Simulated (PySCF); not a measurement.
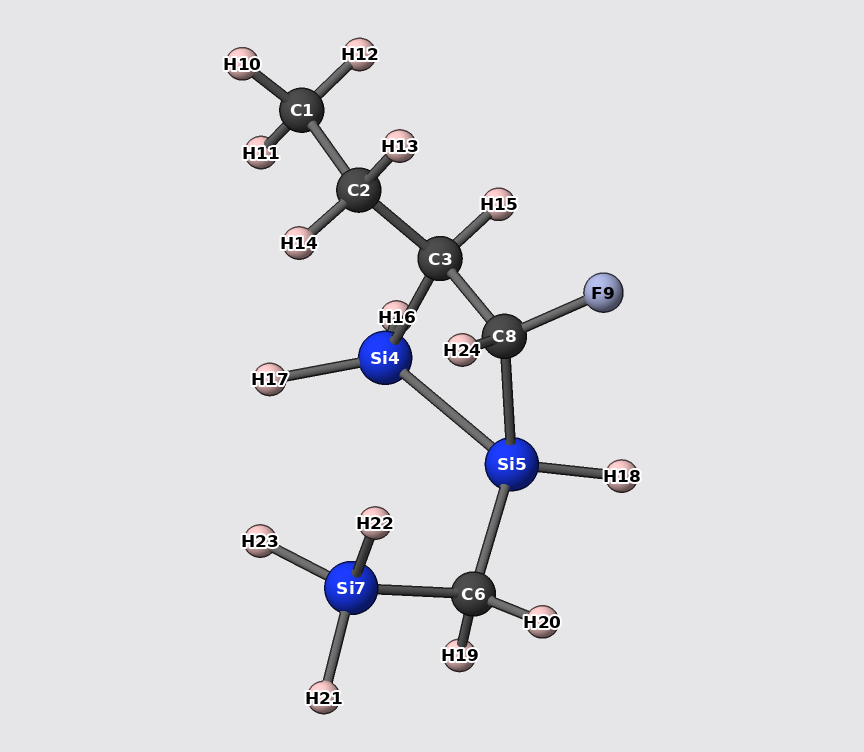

The questions are on IAO charges. Computed geometry: GFN2-xTB optimisation. No frequency run is at hand to confirm it as a minimum. Level of theory: PBE0/pcSseg-1, gas phase (PySCF 2.14.0).

Question: Which atom carries the highest charge (most positive or least negative)?

Answer: Si7 (0.60 e).

Question: And the lowest?

Answer: C6 (−0.81 e).

Give the IAO charges atom by atom.

```
atom  value (e)
  C1      −0.41
  C2      −0.24
  C3      −0.37
 Si4       0.39
 Si5       0.59
  C6      −0.81
 Si7       0.60
  C8      −0.07
  F9      −0.33
 H10       0.14
 H11       0.13
 H12       0.14
 H13       0.14
 H14       0.12
 H15       0.15
 H16      −0.09
 H17      −0.10
 H18      −0.09
 H19       0.17
 H20       0.17
 H21      −0.11
 H22      −0.12
 H23      −0.12
 H24       0.13
```

The geometry is semi-empirical. Around Si such bond lengths and angles can be off by a tenth of an ångström or more and by several degrees, and values that hang on the shape move with them.

The PBE0/pcSseg-1 NMR shielding run behind this (24 atoms in its input) took 2.4 min (wall time) on one thread of Arm Neoverse N1, with a peak memory of 1.1 GiB. The host was shared with other jobs, which can slow a run.
